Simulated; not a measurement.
# KZnF3 (001), KF faces on Ag(100): work function and capacitance, part 5 of 5

How does KZnF3 (001), KF faces on Ag(100) act as a gate dielectric or work-function layer?

Plane-wave DFT, PBE-D3(BJ), built-in PAW.

So far, work function, upper face (eV): step 2 (the bare metal) 4.24; step 3 (15 atoms, units 1) 3.05; step 6 (20 atoms, units 2) 3.07; step 9 (25 atoms, units 3) 3.07.

## (13) The same run with other settings: crystal.symmetry = {"detect": false}

This step: plane-wave DFT, PBE-D3(BJ), built-in PAW.

System of this step: 1 unit of KZnF3 (001), KF faces on Ag(100). The cell holds 15 atoms: 8 Ag, 2 K, 4 F and 1 Zn. Cell: a = 4.050 Å, b = 4.050 Å, c = 31.887 Å, α = 90.0°, β = 90.0°, γ = 90.0°. Regions: metal, 8 atoms (8 Ag); film, 7 atoms (2 K, 4 F and 1 Zn). Vacuum lies along c.

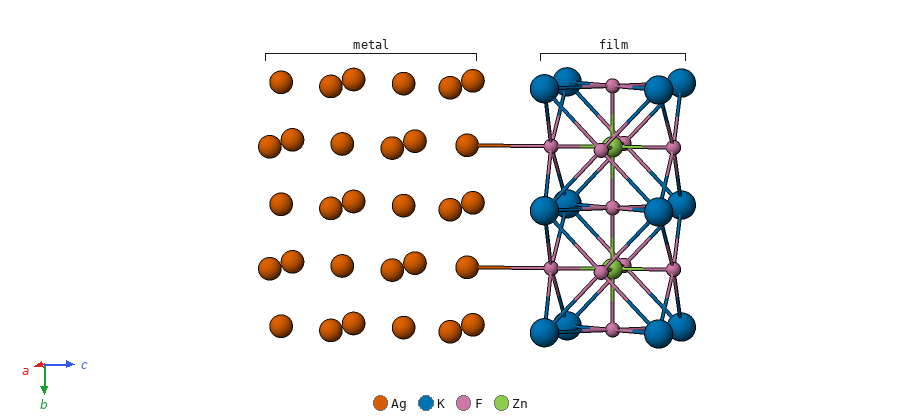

The cell of this step (silver orange, potassium blue, fluorine pink, zinc green). 1×2×1 cells are drawn. Some periodic images of atoms are drawn too.

A run with a changed input: it repeats the earlier run at 0.1 V/Å, 1 unit with crystal.symmetry to detect: false.

The input, input.yaml:

```yaml
crystal:
  lattice:
    - [4.05, 0.0, 0.0]
    - [0.0, 4.05, 0.0]
    - [0.0, 0.0, 31.8874263866]
  atoms:
    - { symbol: Ag, position: [0.0, 0.5, 0.2822429095] }
    - { symbol: Ag, position: [0.5, 0.0, 0.2822429095] }
    - { symbol: Ag, position: [0.0, 0.0, 0.346880993] }
    - { symbol: Ag, position: [0.5, 0.5, 0.346880993] }
    - { symbol: Ag, position: [0.0, 0.5, 0.4117683131] }
    - { symbol: Ag, position: [0.5, 0.0, 0.4117683131] }
    - { symbol: Ag, position: [0.0, 0.0, 0.473113837] }
    - { symbol: Ag, position: [0.5, 0.5, 0.479048704] }
    - { symbol: K, position: [0.0, 0.0, 0.5727479537] }
    - { symbol: F, position: [0.5, 0.5, 0.5678998131] }
    - { symbol: Zn, position: [0.5, 0.5, 0.6326296778] }
    - { symbol: F, position: [0.0, 0.5, 0.6328628875] }
    - { symbol: F, position: [0.5, 0.0, 0.6328628875] }
    - { symbol: K, position: [0.0, 0.0, 0.6936177602] }
    - { symbol: F, position: [0.5, 0.5, 0.6972679468] }
  symmetry: { detect: false }
kpoints:
  mp_grid: { grid: [8, 8, 1] }
hamiltonian:
  xc: pbe
  dispersion: d3bj
scf:
  occupations: { method: fermi_dirac, width: 0.1 }
  convergence: { dr2_threshold: 1.0e-10 }
efield:
  axis: 3
  dipole_correction: true
  ramp_position: 0.97
  ramp_width: 0.06
  amplitude: 0.1
output:
  write_potential: true
  write_density: true
  volumetric_format: npy
```

Started as:

```
dft run input.yaml --threads 4 --pin off --max-ram 12288MiB --backend cpu --events-out ev --progress --plain --runs-dir out
```

Numbers of over 12 decimals in the logs are rounded to 6 here.

The log of the run:

```text
[...]
Crystal: 15 atoms, lattice volume = 523.034 Å³
Basis set: ecut = 420 eV, 10283 PW (Γ)
Bands: 126, of which v1, the nominal top of the filled ones, is band 105 counted from 1 (104 counted from 0)
Symmetry: 1 space group operations
k-points: 34 of 64 (time reversal used)
[...]
SCF iter   1: F=—  HF=-70367.949123 eV  |F-HF|=—  |Δ(HF+E_count)|=         —  Δρ=5.82e-2  dr2=2.10e1  ethr=3.10e-3  p=0.146 e·Å  D=5.05e-2 V/Å  ΔV_dip=-1.61 eV  dr2_dipole=9.99e-1  V_vac-E_F(+/−)=5.37/4.05 eV  ⟨swp⟩=6.4  Hψ=17120  notcnv=0  defer=254
[...]
SCF iter  16: F=-70362.121216 eV  HF=-70362.121216 eV  |F-HF|=5.82e-11  |Δ(HF+E_count)|=  3.20e-10  Δρ=8.01e-8  dr2=4.25e-11  ethr=1.00e-12  p=0.223 e·Å  D=7.73e-2 V/Å  ΔV_dip=-2.46 eV  dr2_dipole=2.33e-13  V_vac-E_F(+/−)=4.04/3.57 eV  ⟨swp⟩=16.4  Hψ=18217  notcnv=0
SCF 1 converged in 16 iterations: F = -70362.121216 eV  dr2 = 4.25e-11
[...]
SCF converged after 16 iterations
Free energy (F): -70362.121216 eV
[...]
Internal energy: -70362.021585 eV  (E = F + TS)
E sigma→0 (E₀):  -70362.071400 eV
Entropy (-TS):   -0.099631 eV (-6.642 meV/atom)
Fermi energy:    3.628769 eV
Dipole field:    D = 0.077260 V/Å  (p = 0.223319 e·Å, saw-weighted, corrected)
Work function:   not extracted (applied field tilts the vacuum); planar V_es + V_field profile in the machine report
[...]
--- Band table (eV; the first three rows and the last of 34) ---
  k-point 0: bands = [... 101 lower, 1.0100, 1.0774, 1.1521, 3.4082, 4.8876, 6.0877, 6.1001, 6.1001, ... 17 higher]
  k-point 1: bands = [... 101 lower, 0.9402, 1.0021, 1.3533, 3.6420, 5.0702, 5.2091, 6.2838, 6.4910, ... 17 higher]
  k-point 2: bands = [... 101 lower, 0.7635, 0.9280, 1.9527, 3.3045, 4.2569, 4.8819, 6.0265, 6.7866, ... 17 higher]
  k-point 33: bands = [... 101 lower, 3.0912, 3.2185, 3.2185, 3.3060, 3.7197, 3.7197, 3.7710, 3.7843, ... 17 higher]
```

Wall time 2.4 min (4 threads of Arm Neoverse V1, shared host); peak memory 3 GiB; 9.6 min of CPU time.

This step gave:

- energy at zero smearing: -70362.0714 eV
- dipole along the normal: 0.2233 e·Å

```
                     quantity  this run  earlier run  difference
dipole along the normal (e·Å)    0.2233       0.2233     7.7e-10
```

The dipole moves by under 0.5 % or 5e-5 e·Å.

## (14) Varying the input

Another changed input: it repeats the earlier run at 0.1 V/Å, 1 unit with scf.eigensolver.kind to davidson, basis.precision to f64 and scf.mixing.preconditioner to none.

Changes to input.yaml since step 13:

```diff
@@ -21,3 +21,2 @@
     - { symbol: F, position: [0.5, 0.5, 0.6972679468] }
-  symmetry: { detect: false }
 kpoints:
@@ -30,2 +29,4 @@
   convergence: { dr2_threshold: 1.0e-10 }
+  eigensolver: { kind: davidson }
+  mixing: { preconditioner: none }
 efield:
@@ -40 +41,3 @@
   volumetric_format: npy
+basis:
+  precision: f64
```

The log of the run:

```text
[...]
Crystal: 15 atoms, lattice volume = 523.034 Å³
Basis set: ecut = 420 eV, 10283 PW (Γ)
Bands: 126, of which v1, the nominal top of the filled ones, is band 105 counted from 1 (104 counted from 0)
Symmetry: 8 space group operations
[...]
k-points: 15 of 64
[...]
SCF iter  33: F=-70362.121216 eV  HF=-70362.121216 eV  |F-HF|=8.73e-11  |Δ(HF+E_count)|=  4.95e-10  Δρ=5.58e-8  dr2=1.20e-11  ethr=4.61e-12 (applied; sched 1.00e-12)  p=0.223 e·Å  D=7.73e-2 V/Å  ΔV_dip=-2.46 eV  dr2_dipole=3.12e-14  V_vac-E_F(+/−)=4.04/3.57 eV  ⟨swp⟩=2.0  Hψ=3486  notcnv=0
the search or the solves at the SCF's close seem to have found levels that the self-consistency loop had missed (the run counts 2). By its estimate they hold under 1e-12 electrons; where the run keeps them, the occupations were computed again with them
SCF 1 converged in 33 iterations: F = -70362.121216 eV  dr2 = 1.20e-11
[...]
SCF converged after 33 iterations
Stability not checked: this state was not tested for a lower state beside it, because the mixer in use, unlike msr1, does not test its closes by its own steps (another_mixer; see scf.mixing.algorithm and scf.lower_state_search)
Free energy (F): -70362.121216 eV
[...]
Internal energy: -70362.021585 eV  (E = F + TS)
E sigma→0 (E₀):  -70362.071400 eV
Entropy (-TS):   -0.099631 eV (-6.642 meV/atom)
Fermi energy:    3.628771 eV
Dipole field:    D = 0.077261 V/Å  (p = 0.223320 e·Å, saw-weighted, corrected)
Work function:   not extracted (applied field tilts the vacuum); planar V_es + V_field profile in the machine report
[...]
--- Band table (eV; the first three rows and the last of 15) ---
  k-point 0: bands = [... 101 lower, 1.0100, 1.0774, 1.1521, 3.4082, 4.8876, 6.0877, 6.1001, 6.1001, ... 17 higher]
  k-point 1: bands = [... 101 lower, 0.9402, 1.0021, 1.3533, 3.6420, 5.0702, 5.2091, 6.2838, 6.4910, ... 17 higher]
  k-point 2: bands = [... 101 lower, 0.7635, 0.9280, 1.9527, 3.3045, 4.2569, 4.8819, 6.0265, 6.7866, ... 17 higher]
  k-point 14: bands = [... 101 lower, 3.0912, 3.2185, 3.2185, 3.3060, 3.7197, 3.7197, 3.7710, 3.7844, ... 17 higher]
```

The job ended after 3 min (4 threads; peak memory 2 GiB; 12 min of CPU time).

```
                     quantity  this run  earlier run  difference
dipole along the normal (e·Å)    0.2233       0.2233      1.5e-6
```

The dipole moves by under 0.5 % or 5e-5 e·Å. The run took 33 SCF cycles against 16.

## (15) What came out

```json
{"work function of the strained metal": "4.24 eV", "work function with 1 unit": "3.05 eV", "work function with 2 units": "3.07 eV", "work function with 3 units": "3.07 eV"}
```

**Reading.** The thickest film changes the work function by -1.17 eV, to 3.07 eV; no ε of the film was obtained. The change is set by the first layers and then levels off. A fall is what compression of the metal's electron tail, or electrons passing from film to metal, would give. In some field runs the program warns of electrons in the vacuum, so the response of those films is left out. Film thickness counts from the metal's top layer to the film's top atom, and the fit includes the thinnest film, which has no interior. The metal is strained by -0.98 % against its tabulated lattice to fit the film, and one registry was run.

[Logs are printed without paths, hosts, clocks, repeated set-up lines and the standing remarks that a program may print on its own settings, such as how far it seeks lower states.]

[Hosts, paths, dates, database ids (printed as entryN), source tags and the programs' standing remarks are cut or masked in the printed files.]

[Maps of the electrostatic potential energy from the program leave out the sawtooth potential of an applied field or a dipole correction, so their vacuum need not be flat; planar profiles and work functions include it.]
